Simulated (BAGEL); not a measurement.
**CH2ClFO2 (SMILES OC(O)(F)Cl) at B3LYP/6-31G(d) (density fitting with qzvpp-jkfit, spherical functions)**

Aim: the energy change on altering one bond length of CH2ClFO2 at B3LYP/6-31G* (density fitting with qzvpp-jkfit, spherical functions), from 2 runs. 

Program for the calculation: BAGEL 1.2.2.

1 further run of the same task is left out (set aside as unsound or not needed).

### 1 The system as given

CH2ClFO2: 7 atoms, total charge 0, spin state singlet. As SMILES, `OC(O)(F)Cl`. The coordinates come from a PBE0-D4/def2-TZVP relaxation. This is one conformer, not always the lowest.

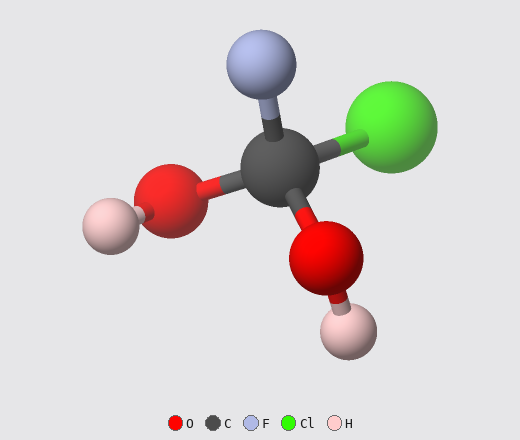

The structure, seen from a chosen angle (oxygen red, carbon dark grey, fluorine light blue, chlorine green, hydrogen pink).

### 2 The energy at B3LYP/6-31G(d) (density fitting with qzvpp-jkfit, spherical functions)

The input, job.json:

```json
{ "bagel": [

{
  "title": "molecule",
  "basis": "6-31gs.json",
  "df_basis": "qzvpp-jkfit",
  "angstrom": "true",
  "geometry": [
    { "atom": "O", "xyz": [      -1.014300,       0.070500,       0.637700 ] },
    { "atom": "C", "xyz": [      -0.053000,      -0.102500,      -0.311200 ] },
    { "atom": "O", "xyz": [       1.217700,      -0.108700,       0.177100 ] },
    { "atom": "F", "xyz": [      -0.343500,      -1.273800,      -0.902000 ] },
    { "atom": "Cl", "xyz": [      -0.100800,       1.181500,      -1.554500 ] },
    { "atom": "H", "xyz": [      -0.894100,       0.941300,       1.031900 ] },
    { "atom": "H", "xyz": [       1.249300,      -0.776200,       0.875200 ] }
  ]
},

{
  "title": "ks",
  "xc_func": "b3lyp"
},

{
  "title": "print",
  "file": "orbitals.molden",
  "orbitals": "true"
}

]}
```

The basis set 6-31G* is read from a file made from the Basis Set Exchange's data (not shown).

The run is started by

```
BAGEL_NUM_THREADS=1 BAGEL job.json > job.out
```

The log of the run:

```text
* using 1 threads per process

  ===============================================================
  ===============================================================

  *** Geometry ***

  { "atom" : "O", "xyz" : [     -1.916749,      0.133226,      1.205078 ] },
  { "atom" : "C", "xyz" : [     -0.100155,     -0.193697,     -0.588083 ] },
  { "atom" : "O", "xyz" : [      2.301120,     -0.205413,      0.334670 ] },
  { "atom" : "F", "xyz" : [     -0.649121,     -2.407133,     -1.704533 ] },
  { "atom" : "Cl", "xyz" : [     -0.190484,      2.232711,     -2.937579 ] },
  { "atom" : "H", "xyz" : [     -1.689604,      1.778799,      1.950008 ] },
  { "atom" : "H", "xyz" : [      2.360835,     -1.466805,      1.653888 ] },

  Number of auxiliary basis functions:      470

  Since a DF basis is specified, we compute 2- and 3-index integrals:
    o Being stored without compression. Storage requirement is 0.023 GB

  Number of basis functions:       78
  Number of electrons      :       50

    * METHOD: MOLECULE                             0.19

  *** Kohn-Sham DFT ***

    * Removing 13819 points whose weight is below 1.00e-10
    * Grid points: 90523

  === Nuclear Repulsion ===
   251.2787348496

       - DIIS with orbital gradients will be used.

  === KS iteration (b3lyp / 6-31gs.json) ===
      0       -717.66909229          0.14836099           0.29
      1       -693.42376206          0.18931902           0.33
      2       -669.26423243          0.27272314           0.44
      3       -733.13053545          0.16681209           0.36
      4       -747.98489646          0.05952557           0.35
      5       -748.65515358          0.05396459           0.56
      6       -749.67116534          0.01564695           0.28
      7       -749.76064348          0.00518808           0.27
      8       -749.76926630          0.00252071           0.27
      9       -749.77158393          0.00066394           0.27
     10       -749.77176675          0.00008318           0.26
     11       -749.77176803          0.00005809           0.28
     12       -749.77176992          0.00001021           0.27
     13       -749.77176996          0.00000279           0.26
     14       -749.77176996          0.00000105           0.27
     15       -749.77176996          0.00000026           0.27
     16       -749.77176996          0.00000013           0.27
     17       -749.77176996          0.00000003           0.27
     18       -749.77176996          0.00000001           0.27
     19       -749.77176996          0.00000000           0.27
    * SCF iteration converged.

    * Permanent dipole moment:
           (   -0.149231,    -0.090230,    -1.040748) a.u.

    * METHOD: KS                                   6.51

    * METHOD: PRINT                                0.01

  ===============================================================
```

It took 7.2 s on 1 thread of Arm Neoverse V2, shared host; peak memory 0.36 GiB.

### 3 The distorted shape

The input, calc.json:

```json
{ "bagel" : [

{
  "title" : "molecule",
  "basis" : "6-31gs.json",
  "df_basis" : "qzvpp-jkfit",
  "angstrom" : true,
  "geometry" : [
    { "atom" : "O", "xyz" : [      -1.158464,       0.096444,       0.780004 ] },
    { "atom" : "C", "xyz" : [      -0.053000,      -0.102500,      -0.311200 ] },
    { "atom" : "O", "xyz" : [       1.217700,      -0.108700,       0.177100 ] },
    { "atom" : "F", "xyz" : [      -0.343500,      -1.273800,      -0.902000 ] },
    { "atom" : "Cl", "xyz" : [      -0.100800,       1.181500,      -1.554500 ] },
    { "atom" : "H", "xyz" : [      -1.038264,       0.967244,       1.174204 ] },
    { "atom" : "H", "xyz" : [       1.249300,      -0.776200,       0.875200 ] }
  ]
},

{
  "title" : "ks",
  "xc_func" : "b3lyp"
},

{
  "title" : "print",
  "file" : "orbitals.molden",
  "orbitals" : true
}

]}
```

The basis set 6-31G* is read from a file made from the Basis Set Exchange's data (not shown).

The run is started by

```
BAGEL_NUM_THREADS=1 BAGEL calc.json > calc.out
```

The log of the run:

```text
* using 1 threads per process

  ===============================================================
  ===============================================================

  *** Geometry ***

  { "atom" : "O", "xyz" : [     -2.189180,      0.182253,      1.473994 ] },
  { "atom" : "C", "xyz" : [     -0.100155,     -0.193697,     -0.588083 ] },
  { "atom" : "O", "xyz" : [      2.301120,     -0.205413,      0.334670 ] },
  { "atom" : "F", "xyz" : [     -0.649121,     -2.407133,     -1.704533 ] },
  { "atom" : "Cl", "xyz" : [     -0.190484,      2.232711,     -2.937579 ] },
  { "atom" : "H", "xyz" : [     -1.962035,      1.827826,      2.218924 ] },
  { "atom" : "H", "xyz" : [      2.360835,     -1.466805,      1.653888 ] },

  Number of auxiliary basis functions:      470

  Since a DF basis is specified, we compute 2- and 3-index integrals:
    o Being stored without compression. Storage requirement is 0.023 GB

  Number of basis functions:       78
  Number of electrons      :       50

    * METHOD: MOLECULE                             0.20

  *** Kohn-Sham DFT ***

    * Removing 13381 points whose weight is below 1.00e-10
    * Grid points: 90961

  === Nuclear Repulsion ===
   244.3021608385

       - DIIS with orbital gradients will be used.

  === KS iteration (b3lyp / 6-31gs.json) ===
      0       -714.08238932          0.14620390           0.31
      1       -655.49376497          0.22411572           0.28
      2       -700.12570370          0.18682676           0.30
      3       -744.10145993          0.09817485           0.29
      4       -747.18515213          0.06977135           0.29
      5       -749.27639074          0.03182985           0.30
      6       -749.66163782          0.01411409           0.32
      7       -749.66861308          0.01364287           0.29
      8       -749.75261503          0.00214112           0.29
      9       -749.75393472          0.00118438           0.30
     10       -749.75450172          0.00036296           0.31
     11       -749.75455120          0.00007208           0.35
     12       -749.75455267          0.00004519           0.29
     13       -749.75455345          0.00001613           0.28
     14       -749.75455356          0.00000227           0.28
     15       -749.75455356          0.00000122           0.28
     16       -749.75455356          0.00000034           0.28
     17       -749.75455356          0.00000011           0.29
     18       -749.75455356          0.00000003           0.28
     19       -749.75455356          0.00000001           0.28
     20       -749.75455356          0.00000001           0.28
    * SCF iteration converged.

    * Permanent dipole moment:
           (   -0.356388,    -0.066097,    -0.819393) a.u.

    * METHOD: KS                                   6.56

    * METHOD: PRINT                                0.01

  ===============================================================
```

Wall time 7.2 s (1 thread of Arm Neoverse V2, shared host); peak memory 0.36 GiB.

### 4 Outcome

At B3LYP/6-31G* (density fitting with qzvpp-jkfit, spherical functions):

| quantity | value |
| --- | --- |
| first shape: total energy | -749.77177 Eh |
| first shape: dipole moment | 2.68 D |
| first shape: HOMO energy | -8.48 eV |
| first shape: LUMO energy | 0.43 eV |
| first shape: HOMO–LUMO gap | 8.91 eV |
| distorted shape: total energy | -749.75455 Eh |
| distorted shape: dipole moment | 2.28 D |
| distorted shape: HOMO energy | -8.41 eV |
| distorted shape: LUMO energy | 0.14 eV |
| distorted shape: HOMO–LUMO gap | 8.55 eV |
| energy change with the O1–C2 bond stretched from 1.362 to 1.566 Å | 0.468 eV |

In words: With the O1–C2 bond stretched from 1.362 to 1.566 Å the energy rises by 0.47 eV (45.2 kJ/mol). The first shape isn't relaxed at this level, so the change isn't measured from a minimum.
